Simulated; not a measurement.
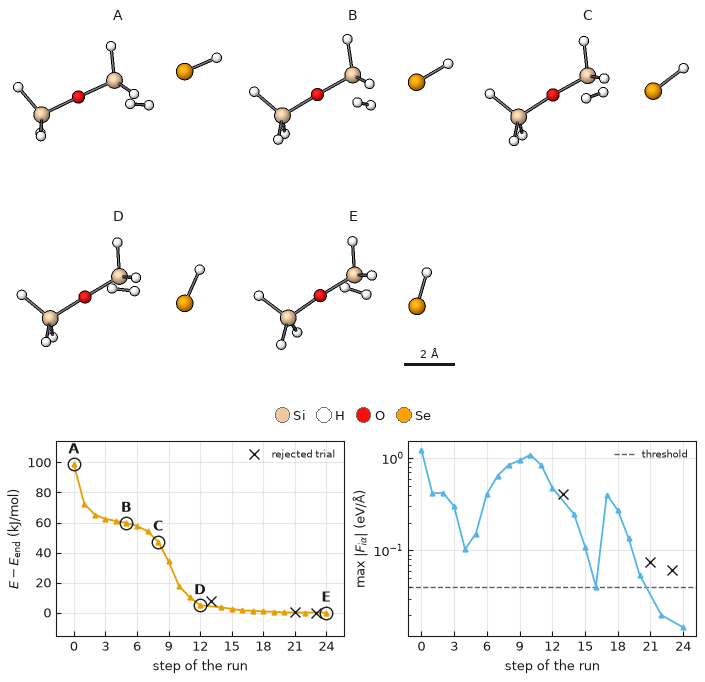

Frames of a constrained relaxation of Si2H8SeO, marked on the history of the run. The picture is a ball-and-stick view, seen from a free direction.

The reaction that was planned forms Si1–Se8, H2–H7 and breaks Si1–H2, H7–Se8 (atoms numbered from 1 in input order).

All numbers below come from RKS PBE0-D4/def2-SVP. Set-up: held fixed: the distance between atoms 1 (Si) and 8 (Se), the distance between atoms 2 (H) and 7 (H), the distance between atoms 1 (Si) and 2 (H), the distance between atoms 7 (H) and 8 (Se), counting from 1; force threshold 0.04 eV/Å; at most 150 steps.

Question: What happens along the run?

Answer: The Se atom moves most after the best rigid fit: 1.37 Å. By element the largest moves are Se 1.37 Å, H 1.17 Å, Si 0.51 Å, O 0.47 Å. Near-neighbour distances that change, for instance: H–Si 2.718 → 2.048 Å, H–Se 1.413 → 1.473 Å, H–Si 1.448 → 1.485 Å, O–Si 1.599 → 1.633 Å. Among the angles between lasting bonds that change: Si–O–Si 176.8° → 150.8°, H–Si–H 129.3° → 113.2°, O–Si–H 108.5° → 118.6°. After 21 accepted moves (24 points after the start) the energy has fallen by 98.6 kJ/mol. Largest force component left free by the constraints: 1.2 eV/Å at the start, 0.015 eV/Å at the end. The line search rejected the trial steps at points 13, 21, 23 of the run, counted from 0. The forces were under the threshold at step 22 (counted from 0), but the run went on from there. The run took 30 s on 8 threads of Arm Neoverse V2, with other jobs on the host. From step 0 to 5: an H atom moves most (0.55 Å), energy −38.9 kJ/mol. From step 5 to 8: an H atom moves most (0.57 Å), energy −12.5 kJ/mol. From step 8 to 12: an H atom moves most (0.58 Å), energy −42.4 kJ/mol. From step 12 to 24: an H atom moves most (0.59 Å), energy −4.88 kJ/mol.

```csv
step,"E − E(0), kJ/mol","largest force component, eV/Å",note
0,0.00,1.2372,
1,-26.25,0.4168,
2,-33.42,0.4208,
3,-36.26,0.3006,
4,-37.61,0.1029,
5,-38.91,0.1527,
6,-40.95,0.4105,
7,-44.47,0.6486,
8,-51.41,0.8443,
9,-64.56,0.9466,
10,-80.97,1.0869,
11,-88.30,0.8375,
12,-93.77,0.4787,
13,-90.98,0.4049,rejected
14,-95.14,0.2467,
15,-96.14,0.1104,
16,-97.21,0.0405,
17,-97.39,0.4040,
18,-97.82,0.2732,
19,-98.08,0.1360,
20,-98.50,0.0547,
21,-98.41,0.0754,rejected
22,-98.61,0.0200,
23,-98.60,0.0615,rejected
24,-98.65,0.0147,
```
